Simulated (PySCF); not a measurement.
# Run report: P⁻, atomic calculation

P⁻, configuration 1s2 2s2 2p6 3s2 3p4, multiplicity 3. Computed at this level: unrestricted PBE, aug-cc-pVDZ-DK, spin-free X2C-1e, Gaussian nucleus (PySCF).

Results in brief:

| quantity | value |
| --- | --- |
| outcome | converged; a filled orbital lies above zero |
| total energy | −341.954818 hartree |
| ⟨S²⟩ | 2.007 |
| ⟨L²⟩ | 2.03 |
| SCF iterations | 7 |
| hardware | 1 CPU thread, shared host |

Remarks:

The highest filled orbital (3p, 1.89 eV) lies above zero. That is common for anions, where the functional's self-interaction leaves the outer electrons unbound; only the finite basis holds them, so such levels depend on it.

The input:
```python
from pyscf import gto, scf, dft, mp, cc
import basis_set_exchange as bse
mol = gto.M(atom="P 0 0 0", charge=-1, spin=2, symmetry="D2h",
            basis=gto.basis.parse(bse.get_basis("aug-cc-pVDZ-DK", elements=["P"], fmt="nwchem")),
            nucmod="G")
mf = dft.UKS(mol, xc="PBE").sfx2c1e()
mf.irrep_nelec = {'Ag': (3, 3), 'B1u': (2, 1), 'B2u': (2, 2), 'B3u': (2, 1)}
mf.kernel()
```

The script is an equivalent of what the driver set up; the driver started from orbitals of its own, so the log can be shorter than this script's would be, and it computed the properties (radii, ⟨L²⟩, response) afterwards. It held the occupations shell by shell, which the script's counts by irreducible representation don't always enforce.

Output (extracts):
```
damping factor = 0
level_shift factor = 0
DIIS = <class 'pyscf.scf.diis.CDIIS'>
diis_start_cycle = 1
diis_space = 10
diis_damp = 0
SCF conv_tol = 1e-09
SCF conv_tol_grad = None
number electrons alpha = 9  beta = 7
XC functionals = PBE
    J. P. Perdew, K. Burke, and M. Ernzerhof.,  Phys. Rev. Lett. 77, 3865 (1996)
    J. P. Perdew, K. Burke, and M. Ernzerhof.,  Phys. Rev. Lett. 78, 1396 (1997)
    J. P. Perdew, K. Burke, and M. Ernzerhof.,  Phys. Rev. Lett. 77, 3865 (1996)
    J. P. Perdew, K. Burke, and M. Ernzerhof.,  Phys. Rev. Lett. 78, 1396 (1997)
cycle= 1 E= -341.954629399423  delta_E= -0.00588  |g|= 0.0118  |ddm|= 0.364
cycle= 2 E= -341.954622378204  delta_E= 7.02e-06  |g|= 0.0124  |ddm|= 0.0813
cycle= 3 E= -341.954798936989  delta_E= -0.000177  |g|= 0.00402  |ddm|= 0.0556
cycle= 4 E= -341.954817806569  delta_E= -1.89e-05  |g|= 0.000504  |ddm|= 0.0136
cycle= 5 E= -341.954818449732  delta_E= -6.43e-07  |g|= 3.67e-05  |ddm|= 0.00398
cycle= 6 E= -341.954818451636  delta_E= -1.9e-09  |g|= 4.27e-06  |ddm|= 0.000156
cycle= 7 E= -341.95481845166  delta_E= -2.39e-11  |g|= 3.62e-07  |ddm|= 1.47e-05
converged SCF energy = -341.95481845166  <S^2> = 2.0066307  2S+1 = 3.0044172
```

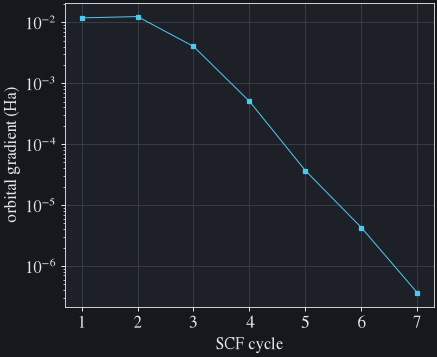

**Figure 1.** Convergence: orbital gradient against the SCF cycle. The residual falls almost steadily, with no more than small rises or pauses. It goes from 0.012 to 3.6×10⁻⁷ in 7 steps.

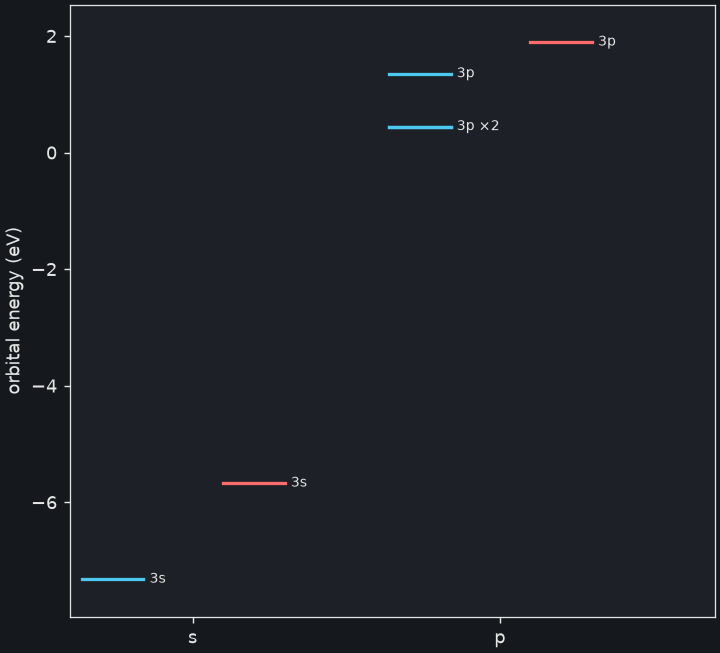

**Figure 2.** Orbital energies of the mean field, from the top down to −7.32 eV, by angular momentum, α spin at the left of each column and β at the right; ×n counts the orbitals under one label. The highest filled orbital is 3p β at 1.89 eV, the lowest empty one p β at 2.26 eV. A filled level above zero isn't a property of the atom (see the remarks).
